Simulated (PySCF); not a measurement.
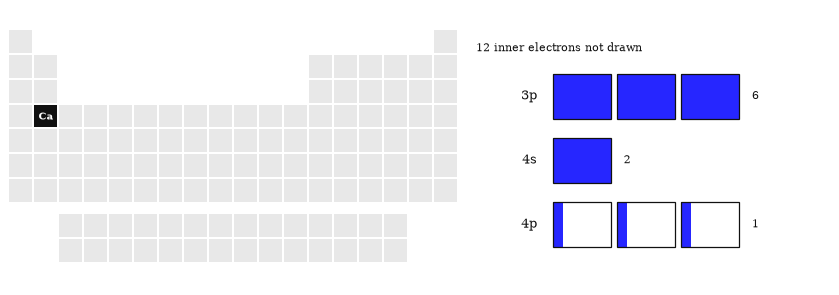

Left, the place of calcium in the periodic table; right, the outer shells of the nominal configuration: a box for each of the 2l + 1 orbitals, shaded by the share of the shell that is filled, with the electron count at the right.

## Run report: Ca⁻, atomic calculation

Ca⁻, configuration 1s2 2s2 2p6 3s2 3p6 4s2 4p1, multiplicity 2. Computed at this level: unrestricted CCSD(T), aug-cc-pwCVTZ-X2C plus 2 even-tempered diffuse shells per l, spin-free X2C-1e, Gaussian nucleus (PySCF).

Output (extracts):
```
CC2 = 0
CCSD nocc = (np.int64(6), np.int64(5)), nmo = (111, 111)
frozen orbitals [[0, 1, 2, 3, 4], [0, 1, 2, 3, 4]]
max_cycle = 100
direct = 0
conv_tol = 1e-08
conv_tol_normt = 1e-06
diis_space = 8
diis_start_cycle = 0
Init t2, MP2 energy = -0.254611487000672
Init E_corr(UCCSD) = -0.254611487053872
cycle = 1  E_corr(UCCSD) = -0.267910156215024  dE = -0.0132986692  norm(t1,t2) = 0.0884393
cycle = 2  E_corr(UCCSD) = -0.272643870013404  dE = -0.0047337138  norm(t1,t2) = 0.0415806
cycle = 3  E_corr(UCCSD) = -0.273718149539581  dE = -0.00107427953  norm(t1,t2) = 0.0382013
cycle = 4  E_corr(UCCSD) = -0.274840516950971  dE = -0.00112236741  norm(t1,t2) = 0.0331134
cycle = 5  E_corr(UCCSD) = -0.274827826601695  dE = 1.26903493e-05  norm(t1,t2) = 0.037763
cycle = 6  E_corr(UCCSD) = -0.27545756737537  dE = -0.000629740774  norm(t1,t2) = 0.0370478
cycle = 7  E_corr(UCCSD) = -0.275934177350343  dE = -0.000476609975  norm(t1,t2) = 0.0195202
cycle = 8  E_corr(UCCSD) = -0.276558255086092  dE = -0.000624077736  norm(t1,t2) = 0.0154944
cycle = 9  E_corr(UCCSD) = -0.275843812126361  dE = 0.00071444296  norm(t1,t2) = 0.0190922
cycle = 10  E_corr(UCCSD) = -0.276032229225359  dE = -0.000188417099  norm(t1,t2) = 0.0105473
cycle = 11  E_corr(UCCSD) = -0.276226891185011  dE = -0.00019466196  norm(t1,t2) = 0.00422383
cycle = 12  E_corr(UCCSD) = -0.276203401801998  dE = 2.3489383e-05  norm(t1,t2) = 0.00149295
cycle = 13  E_corr(UCCSD) = -0.276189902421417  dE = 1.34993806e-05  norm(t1,t2) = 0.000670654
cycle = 14  E_corr(UCCSD) = -0.276191301989792  dE = -1.39956838e-06  norm(t1,t2) = 6.40375e-05
cycle = 15  E_corr(UCCSD) = -0.276191870718226  dE = -5.68728434e-07  norm(t1,t2) = 1.48019e-05
cycle = 16  E_corr(UCCSD) = -0.276191956338784  dE = -8.5620558e-08  norm(t1,t2) = 7.50679e-06
cycle = 17  E_corr(UCCSD) = -0.276191932106217  dE = 2.42325668e-08  norm(t1,t2) = 2.68499e-06
cycle = 18  E_corr(UCCSD) = -0.276191931785278  dE = 3.20939331e-10  norm(t1,t2) = 1.23233e-06
cycle = 19  E_corr(UCCSD) = -0.276191924084042  dE = 7.70123576e-09  norm(t1,t2) = 4.26885e-07
UCCSD converged
E(UCCSD) = -679.9097510671122  E_corr = -0.2761919240840423
UCCSD(T) correction = -0.0088827845437328
```

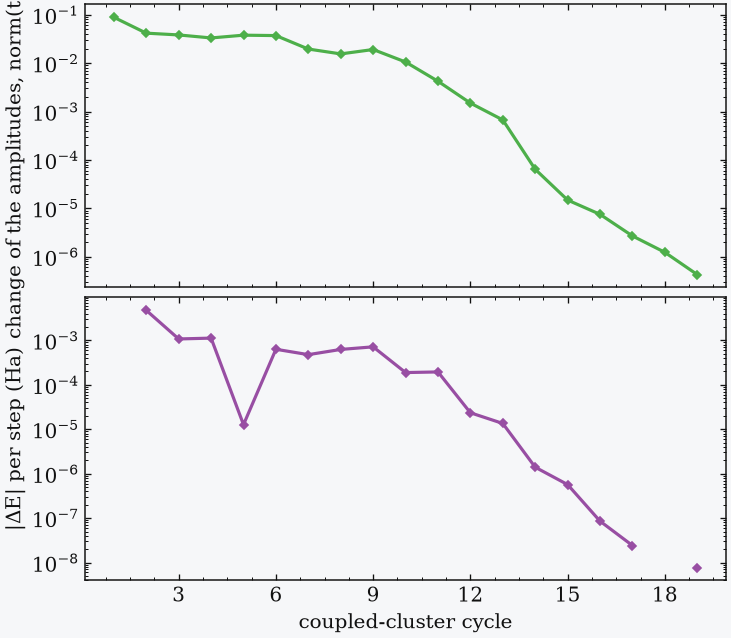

Convergence: change of the amplitudes, norm(t1,t2) and change of the energy from step to step (the smallest changes aren't drawn) against the coupled-cluster cycle. The residual falls almost steadily, with no more than small rises or pauses. It goes from 0.088 to 4.3×10⁻⁷ in 19 steps.

Input file:
```python
from pyscf import gto, scf, dft, mp, cc
import basis_set_exchange as bse
mol = gto.M(atom="Ca 0 0 0", charge=-1, spin=1, symmetry="D2h",
            basis=gto.basis.parse(bse.get_basis("aug-cc-pwCVTZ-X2C", elements=["Ca"], fmt="nwchem", header=False, augment_diffuse=2)),
            nucmod="G")
mf = scf.UHF(mol).sfx2c1e()
mf.irrep_nelec = {'Ag': (4, 4), 'B1u': (2, 2), 'B2u': (3, 2), 'B3u': (2, 2)}
mf.kernel()
mycc = cc.CCSD(mf, frozen=5).run()
mycc.ccsd_t()
```

The script is an equivalent of what the driver set up; the driver started from orbitals of its own, so the log can be shorter than this script's would be, and it computed the properties (radii, ⟨L²⟩, response) afterwards. It held the occupations shell by shell, which the script's counts by irreducible representation don't always enforce.

The run was one of a batch that the task file lists, launched with:
```bash
OMP_NUM_THREADS=2 python <driver script> TASK.json OUT
```

Key numbers:

| quantity | value |
| --- | --- |
| outcome | converged |
| total energy | −679.918634 hartree |
| CCSD correlation | −0.276192 hartree |
| (T) correction | −0.008883 hartree |
| CCSD energy | −679.909751 hartree |
| T1 diagnostic | 0.237 |
| hardware | 2 threads of Arm Neoverse V2, 23 GiB of memory available, shared host |
| wall time | 80 s (CPU time 2.5 min) |

Remarks:

To bear in mind: T1 above 0.03.
